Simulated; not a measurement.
# Geometry relaxation of CH2AlF2

System: CH2AlF2, multiplicity 2.
Method: PBE0/def2-SVP, UKS.

Figures and captions count atoms from 1; the log counts them from 0 in places.

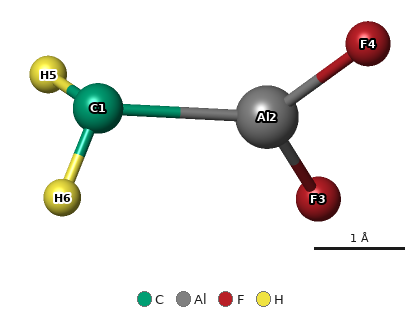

Fig. 1: The input geometry (ball-and-stick view, seen at a tilt; atoms are numbered from 1 in the order of the input). Sticks mark near contacts. Bond lengths as drawn: Al–C 1.93 Å, Al–F 1.64 Å and C–H 1.09 Å.

## Summary

| quantity | value |
| --- | --- |
| outcome | converged |
| total energy | −480.899640 hartree |
| basis functions | 70 |
| largest force | 0.005 eV/Å |
| ⟨S²⟩ | 0.753 |
| SCF solution under orbital rotations | stable |
| dipole moment | 2.35 D |
| hardware | 1 thread of AMD EPYC (Zen 3), 64 GiB of memory available, shared host |
| wall time | 48 s |
| peak memory | 0.18 GiB |

## Input file
```yaml
crystal:
  periodic: [false, false, false]
  atoms:
    - {symbol: C, position_ang: [-0.253600, 0.825900, -0.238700]}
    - {symbol: Al, position_ang: [0.293100, -0.956200, 0.245500]}
    - {symbol: F, position_ang: [1.513200, -1.219500, 1.315500]}
    - {symbol: F, position_ang: [-0.423400, -2.297600, -0.378600]}
    - {symbol: H, position_ang: [-0.573400, 1.384500, 0.645100]}
    - {symbol: H, position_ang: [0.581100, 1.378900, -0.678200]}
basis:
  gaussian:
    orbitals: def2-SVP
hamiltonian:
  xc: {name: PBE0}
magnetization:
  spin_polarized: true
  initial_magnetization: 1
relax: {}
```

Run as:
```bash
dft run molecule.yaml --threads 1 --pin off --max-ram 3480MiB --events-out events.jsonl --progress --plain --runs-dir runs
```

## The program's output
```
The last accepted step is kept in runs//last_step.txt (removed where the run ends without a failure and the disk answers)
Functional definition: PBE0
  name "PBE0"
  parameter a = 0.25
  parameter kappa = 0.804
  parameter beta = 0.06672455060314922
  exchange = (1 - a)*pbe_x(kappa = kappa, mu = beta*pi^2/3) + a*exact_x
  correlation = pbe_c(beta = beta)
713 factors; integrals over basis functions are off by at most 2.8e-4 eV
mean field evaluation 1: about -13080.2489 eV, gradient 3.8e1 eV
mean field evaluation 2: about -13076.3943 eV, gradient 5.2e1 eV
mean field evaluation 4: about -13085.4674 eV, gradient 1.1e0 eV
mean field evaluation 8: about -13085.4899 eV, gradient 2.3e-2 eV
mean field evaluation 16: about -13085.4899 eV, gradient 5.0e-5 eV
mean field -13085.48988996 eV, -480.8828837924 hartree, gradient 5.0e-5 eV, S^2 0.753653; 0 other end points of the search recorded, 0 dependent functions left out
the calculation of the forces begins
reference -13085.48991883 eV, -480.8828848535 hartree; 20, 19 occupied and 50, 51 virtual orbitals, 713 factors
relax step   1: F+E_penalty+E_count = -13085.48988996 eV  Δ(F+E_penalty+E_count) = +0.000e0 eV  max|allowed force component| = 1.169e0 eV/Å  Δτ_max = 0.0000 Å  (27 SCF iters, accepted)
these checks for a lower state are left out or cut short: starts, cluster_reference, orbital_swaps, neighbouring_geometries, increment
713 factors; integrals over basis functions are off by at most 3.2e-4 eV
mean field -13085.69075663 eV, -480.8902655065 hartree, gradient 9.6e-6 eV, S^2 0.754355; 0 other end points of the search recorded, 0 dependent functions left out
[... from here on the field's lines of each further geometry are left out, up to the last ...]
relax step   2: F+E_penalty+E_count = -13085.69075663 eV  Δ(F+E_penalty+E_count) = -2.009e-1 eV  max|allowed force component| = 1.836e0 eV/Å  Δτ_max = 0.1764 Å  (31 SCF iters, accepted)
relax step   3: F+E_penalty+E_count = -13085.67315971 eV  Δ(F+E_penalty+E_count) = +1.760e-2 eV  max|allowed force component| = 3.006e0 eV/Å  Δτ_max = 0.0973 Å  (31 SCF iters, rejected (line search))
relax step   4: F+E_penalty+E_count = -13085.79831406 eV  Δ(F+E_penalty+E_count) = -1.076e-1 eV  max|allowed force component| = 3.701e-1 eV/Å  Δτ_max = 0.0483 Å  (32 SCF iters, accepted)
relax step   5: F+E_penalty+E_count = -13085.82870589 eV  Δ(F+E_penalty+E_count) = -3.039e-2 eV  max|allowed force component| = 1.065e-1 eV/Å  Δτ_max = 0.0926 Å  (31 SCF iters, accepted)
relax step   6: F+E_penalty+E_count = -13085.83572775 eV  Δ(F+E_penalty+E_count) = -7.022e-3 eV  max|allowed force component| = 9.981e-2 eV/Å  Δτ_max = 0.1500 Å  (30 SCF iters, accepted)
relax step   7: F+E_penalty+E_count = -13085.82968765 eV  Δ(F+E_penalty+E_count) = +6.040e-3 eV  max|allowed force component| = 8.064e-1 eV/Å  Δτ_max = 0.1903 Å  (30 SCF iters, rejected (line search))
relax step   8: F+E_penalty+E_count = -13085.84691267 eV  Δ(F+E_penalty+E_count) = -1.118e-2 eV  max|allowed force component| = 7.368e-2 eV/Å  Δτ_max = 0.0952 Å  (30 SCF iters, accepted)
relax step   9: F+E_penalty+E_count = -13085.85789410 eV  Δ(F+E_penalty+E_count) = -1.098e-2 eV  max|allowed force component| = 2.732e-1 eV/Å  Δτ_max = 0.0994 Å  (30 SCF iters, accepted)
relax step  10: F+E_penalty+E_count = -13085.87173461 eV  Δ(F+E_penalty+E_count) = -1.384e-2 eV  max|allowed force component| = 5.429e-1 eV/Å  Δτ_max = 0.1489 Å  (31 SCF iters, accepted)
relax step  11: F+E_penalty+E_count = -13085.91711049 eV  Δ(F+E_penalty+E_count) = -4.538e-2 eV  max|allowed force component| = 1.829e-1 eV/Å  Δτ_max = 0.2000 Å  (30 SCF iters, accepted)
relax step  12: F+E_penalty+E_count = -13085.93966571 eV  Δ(F+E_penalty+E_count) = -2.256e-2 eV  max|allowed force component| = 2.604e-1 eV/Å  Δτ_max = 0.2000 Å  (30 SCF iters, accepted)
relax step  13: F+E_penalty+E_count = -13085.94371801 eV  Δ(F+E_penalty+E_count) = -4.052e-3 eV  max|allowed force component| = 1.763e-1 eV/Å  Δτ_max = 0.1330 Å  (30 SCF iters, accepted)
the calculation of the forces begins
reference -13085.94585131 eV, -480.8996400629 hartree; 20, 19 occupied and 50, 51 virtual orbitals, 713 factors
relax step  14: F+E_penalty+E_count = -13085.94582264 eV  Δ(F+E_penalty+E_count) = -2.105e-3 eV  max|allowed force component| = 4.565e-3 eV/Å  Δτ_max = 0.0255 Å  (31 SCF iters, accepted)
```

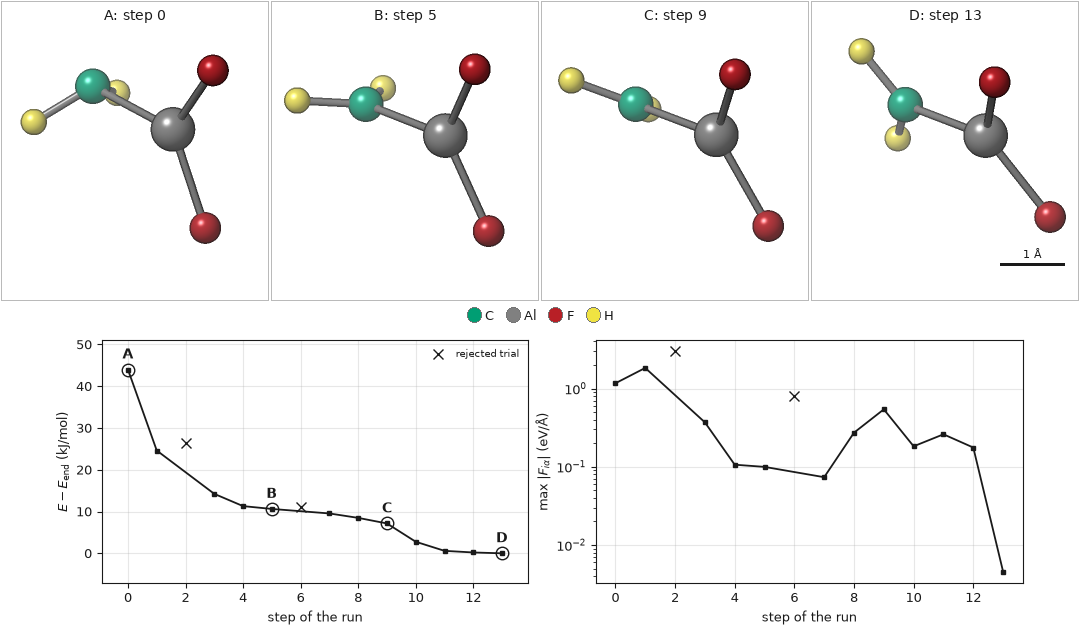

Fig. 2: Frames of the relaxation (ball-and-stick view, seen at a tilt) above the curves, on which the letters mark them (the first geometry is step 0 here and step 1 in the log).

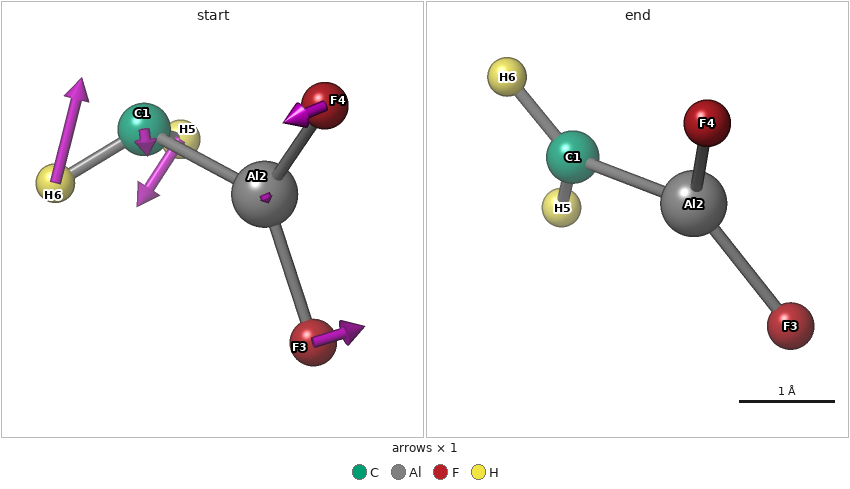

Fig. 3: Before (left) and after (right) the relaxation, at one scale (ball-and-stick view, seen at a tilt). The pink arrows give the displacements, at true length. Over 13 geometry steps the energy falls by 44.0 kJ/mol. Largest force component: 1.2 eV/Å at the start, 0.0046 eV/Å at the end. The line search rejected the trial steps at points 2, 6 (counted from 0) and went back. The largest move after the best rigid fit is that of H6, 1.15 Å. Largest moves by element: H 1.15 Å, F 0.60 Å, C 0.30 Å, Al 0.11 Å. Among the contacts that change: C1–Al2 1.926 → 1.905 Å, Al2–F3 1.644 → 1.657 Å. Among the angles that change: Al2–C1–H5 110.6° → 123.6°, Al2–C1–H6 110.6° → 123.3°, H5–C1–H6 106.8° → 113.1°. (Atoms are counted from 1 in the order of the input.)

```
713 factors; integrals over basis functions are off by at most 5.4e-4 eV
mean field -13085.94582264 eV, -480.8996390092 hartree, gradient 1.3e-5 eV, S^2 0.753371; 1 other end points of the search recorded, 0 dependent functions left out
the calculation of the forces begins
reference -13085.94585131 eV, -480.8996400629 hartree; 20, 19 occupied and 50, 51 virtual orbitals, 713 factors
Total energy: -13085.94585131 eV, -480.8996400629 hartree
Atom 0 at    -0.028483     0.851801    -0.043146 Å, force    -0.000489     0.000470     0.000998 eV/Å
Atom 1 at     0.371249    -0.975957     0.315356 Å, force    -0.000853    -0.000098    -0.002281 eV/Å
Atom 2 at     1.048275    -1.457397     1.748803 Å, force    -0.002506     0.002458    -0.003715 eV/Å
Atom 3 at     0.058440    -2.166345    -0.793799 Å, force     0.002266     0.001962     0.004399 eV/Å
Atom 4 at     0.158222     1.665371     0.668756 Å, force     0.002078    -0.004565     0.000389 eV/Å
Atom 5 at    -0.470703     1.198525    -0.985370 Å, force    -0.000496    -0.000227     0.000210 eV/Å
Dipole moment:    -0.102365     0.469708    -0.090941 e Å
```

## Trajectory as extended XYZ (Å, eV, eV/Å), 14 frames, from step=1 to step=14
```
6
Properties=species:S:1:pos:R:3:forces:R:3 step=1 energy=-13085.48989
C    -0.2536    0.8259   -0.2387    1.1689  -0.5479   1.0178
Al    0.2931   -0.9562    0.2455   -0.5985   0.2354  -0.5230
F     1.5132   -1.2195    1.3155    0.3398  -0.0052   0.2977
F    -0.4234   -2.2976   -0.3786   -0.1401  -0.4235  -0.1220
H    -0.5734    1.3845    0.6451   -0.6378   0.3729  -0.0445
H     0.5811    1.3789   -0.6782   -0.1323   0.3683  -0.6261
6
Properties=species:S:1:pos:R:3:forces:R:3 step=2 energy=-13085.69076
C    -0.1256    0.8113   -0.1269    0.4644   1.8362   0.3930
Al    0.3309   -1.0167    0.2791   -0.2010   0.4829  -0.1791
F     1.5462   -1.3543    1.3451    0.1330  -0.0868   0.1177
F    -0.4329   -2.3207   -0.3872   -0.0586  -0.1022  -0.0508
H    -0.6946    1.5012    0.5928    0.4828  -1.0671  -0.8873
H     0.5130    1.4951   -0.7922   -0.8206  -1.0629   0.6065
6
Properties=species:S:1:pos:R:3:forces:R:3 step=3 energy=-13085.67316 accepted=F
C    -0.0538    0.8340   -0.0692   -0.3251   1.8237  -0.3280
Al    0.3097   -0.9340    0.2323    0.8433  -3.0063   0.9890
F     1.5282   -1.3540    1.3503   -0.8418   0.3589  -0.8314
F    -0.4306   -2.3376   -0.3779    0.3867   1.1498   0.2489
H    -0.6998    1.4512    0.5828    0.1127  -0.1838  -0.1988
H     0.4834    1.4563   -0.8077   -0.1759  -0.1423   0.1203
6
Properties=species:S:1:pos:R:3:forces:R:3 step=4 energy=-13085.79831
C    -0.0949    0.8378   -0.1006    0.1986   0.3701   0.1974
Al    0.3218   -0.9941    0.2788    0.0673   0.0497  -0.0080
F     1.5448   -1.3594    1.3412   -0.0652  -0.0126  -0.0372
F    -0.4307   -2.3129   -0.3887   -0.0174   0.1062   0.0037
H    -0.6975    1.4758    0.5729    0.0029  -0.2495  -0.1887
H     0.4935    1.4688   -0.7931   -0.1861  -0.2640   0.0328
6
Properties=species:S:1:pos:R:3:forces:R:3 step=5 energy=-13085.82871
C    -0.0357    0.8643   -0.0479    0.0338  -0.0153  -0.0167
Al    0.3702   -0.9745    0.3060   -0.0184  -0.0337   0.0466
F     1.5593   -1.4482    1.3633   -0.0325   0.0768  -0.0454
F    -0.4404   -2.2425   -0.3949    0.0089   0.1065  -0.0111
H    -0.7533    1.4629    0.5304    0.0186  -0.0705   0.0000
H     0.4369    1.4540   -0.8463   -0.0104  -0.0638   0.0267
6
Properties=species:S:1:pos:R:3:forces:R:3 step=6 energy=-13085.83573
C    -0.0315    0.8513   -0.0420   -0.0108   0.0998  -0.0486
Al    0.3690   -0.9821    0.3112    0.0238   0.0690   0.0487
F     1.5061   -1.4148    1.4409   -0.0935  -0.0488  -0.0712
F    -0.3961   -2.2180   -0.4870    0.0696  -0.0085   0.0375
H    -0.6397    1.4878    0.6180    0.0791  -0.0544  -0.0445
H     0.3293    1.3920   -0.9305   -0.0681  -0.0573   0.0780
6
Properties=species:S:1:pos:R:3:forces:R:3 step=7 energy=-13085.82969 accepted=F
C    -0.0222    0.8460   -0.0341   -0.1081   0.6143  -0.3884
Al    0.3692   -0.9823    0.3152    0.0886  -0.1477   0.0809
F     1.4305   -1.3956    1.5313   -0.2359  -0.0829  -0.2182
F    -0.3280   -2.1953   -0.5867    0.1985   0.0895   0.1872
H    -0.4957    1.5207    0.7156    0.3146  -0.2291  -0.4678
H     0.1832    1.3225   -1.0308   -0.2576  -0.2440   0.8064
6
Properties=species:S:1:pos:R:3:forces:R:3 step=8 energy=-13085.84691
C    -0.0299    0.8534   -0.0429   -0.0159   0.0595  -0.0281
Al    0.3677   -0.9783    0.3141    0.0179   0.0323  -0.0027
F     1.4608   -1.4205    1.4802   -0.0590  -0.0386  -0.0142
F    -0.3494   -2.2147   -0.5263    0.0524  -0.0031   0.0213
H    -0.5615    1.5099    0.6605    0.0737  -0.0137  -0.0370
H     0.2492    1.3662   -0.9750   -0.0691  -0.0364   0.0607
6
Properties=species:S:1:pos:R:3:forces:R:3 step=9 energy=-13085.85789
C    -0.0268    0.8529   -0.0424   -0.0329   0.2207  -0.1350
Al    0.3738   -0.9773    0.3084    0.0178  -0.0488   0.0849
F     1.4124   -1.4186    1.5273   -0.1038  -0.0236  -0.0882
F    -0.3081   -2.2101   -0.5685    0.0932   0.0316   0.0347
H    -0.4779    1.5300    0.7034    0.1491  -0.0861  -0.1696
H     0.1636    1.3390   -1.0175   -0.1234  -0.0938   0.2732
6
Properties=species:S:1:pos:R:3:forces:R:3 step=10 energy=-13085.87174
C    -0.0352    0.8531   -0.0399   -0.1065   0.4282  -0.1161
Al    0.3501   -0.9768    0.3241    0.1412  -0.2407  -0.0760
F     1.3505   -1.4205    1.5772   -0.1988   0.0101  -0.1150
F    -0.2268   -2.2094   -0.6368    0.1067   0.1877   0.1796
H    -0.3429    1.5763    0.7462    0.1875  -0.2329  -0.4154
H     0.0413    1.2933   -1.0603   -0.1301  -0.1524   0.5429
6
Properties=species:S:1:pos:R:3:forces:R:3 step=11 energy=-13085.91711
C    -0.0319    0.8535   -0.0432   -0.0100   0.0512  -0.0258
Al    0.3673   -0.9771    0.3157    0.0017   0.0997  -0.0190
F     1.2360   -1.4321    1.6494   -0.0131  -0.0308   0.0544
F    -0.1252   -2.1902   -0.6967    0.0120  -0.0489  -0.0410
H    -0.1546    1.6093    0.7482    0.0555  -0.0521  -0.1515
H    -0.1545    1.2526   -1.0629   -0.0460  -0.0190   0.1829
6
Properties=species:S:1:pos:R:3:forces:R:3 step=12 energy=-13085.93967
C    -0.0318    0.8462   -0.0479   -0.0198   0.2604  -0.0355
Al    0.3750   -0.9771    0.3096   -0.0169  -0.0346   0.0446
F     1.1204   -1.4395    1.7161   -0.0158   0.0047  -0.0241
F    -0.0170   -2.1838   -0.7543    0.0223  -0.0227  -0.0256
H     0.0409    1.6369    0.7163    0.0073  -0.1112  -0.1112
H    -0.3504    1.2333   -1.0292    0.0228  -0.0967   0.1518
6
Properties=species:S:1:pos:R:3:forces:R:3 step=13 energy=-13085.94372
C    -0.0148    0.8575   -0.0375   -0.0745  -0.1763  -0.0530
Al    0.3690   -0.9763    0.3213    0.0398   0.0992  -0.0209
F     1.0566   -1.4659    1.7450    0.0041  -0.0283   0.0423
F     0.0487   -2.1541   -0.7981   -0.0119  -0.0155   0.0003
H     0.1396    1.6802    0.6669    0.0404   0.0576   0.0560
H    -0.4621    1.1746   -0.9869    0.0022   0.0633  -0.0247
6
Properties=species:S:1:pos:R:3:forces:R:3 step=14 energy=-13085.94582
C    -0.0285    0.8518   -0.0431   -0.0005   0.0005   0.0010
Al    0.3712   -0.9760    0.3154   -0.0009  -0.0001  -0.0023
F     1.0483   -1.4574    1.7488   -0.0025   0.0025  -0.0037
F     0.0584   -2.1663   -0.7938    0.0023   0.0020   0.0044
H     0.1582    1.6654    0.6688    0.0021  -0.0046   0.0004
H    -0.4707    1.1985   -0.9854   -0.0005  -0.0002   0.0002
```
